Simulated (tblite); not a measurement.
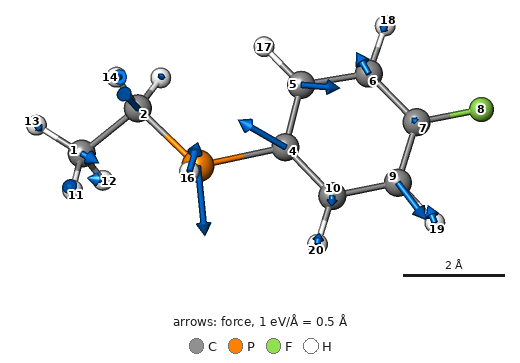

Starting geometry of C$_{8}$H$_{10}$FP with the computed forces as blue arrows. Style: ball-and-stick. Shown at a tilt.

These are results of GFN2-xTB geometry optimisation, gas phase in tblite 0.8.0, not measurements. 

Is this structure relaxed? If not, where do the atoms go?

Answer. It isn't relaxed: the largest force vector, on the P atom, is 2.89 eV/Å. The final displacements have little in common with the starting forces (cosine between the two patterns 0.13). An H atom moves most after the best rigid fit: 2.57 Å. Largest moves by element: H 2.57 Å, C 1.11 Å, P 0.59 Å, F 0.24 Å. Some distances before and after: H–P 1.457 → 1.402 Å, C–H 1.126 → 1.093 Å, C–H 1.107 → 1.079 Å, C–P 1.849 → 1.870 Å. Among the angles between lasting bonds that change: C–P–H 114.1° → 95.1°, C–P–H 110.8° → 95.0°, C–P–C 112.9° → 97.4°. After 200 geometry steps the energy has fallen by 26.7 kcal/mol. Cost: 1.4 s on 1 thread of Intel(R) Xeon(R) 6975P-C, on a shared host.
